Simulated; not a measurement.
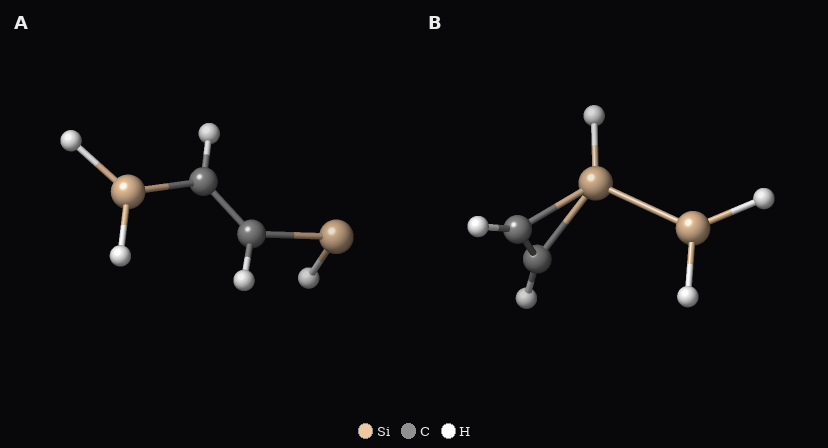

2 stationary structures of one formula. The species has charge +1 and is a spin singlet. Geometries: PBE-D4/def2-SVP. Electronic energies: PBE-D4/def2-SVP, without zero-point energy. No frequency run is at hand to confirm each as a minimum. Each is one conformer, not always the lowest.

Which structure is the most stable?

Answer. B is lowest; A lies 15.5 kJ/mol above it.

Of two timed runs behind this (inputs of 9 atoms), the shorter took 15 s of wall time and the longer 23 s, on 2 threads of Intel Xeon Platinum 8488C. The hosts were shared, and the program was a development build.
